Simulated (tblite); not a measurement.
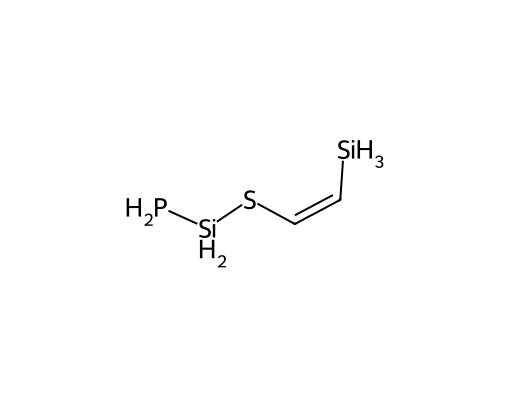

(Drawn from a calculation with tblite.)

> Give its SMILES.

[SiH3]/C=C\S[SiH2]P

> What is the molecular formula?

C2H9PSSi2.

> An optimisation with GFN2-xTB gave a structure of which point group?

C1. Other conformers may differ.

The GFN2-xTB harmonic vibrations run behind this (15 atoms in its input) took 2.4 s (wall time) on one thread of Intel Xeon at 2.5 GHz, with a peak memory of 0.18 GiB. The host was shared with other jobs, which can slow a run.
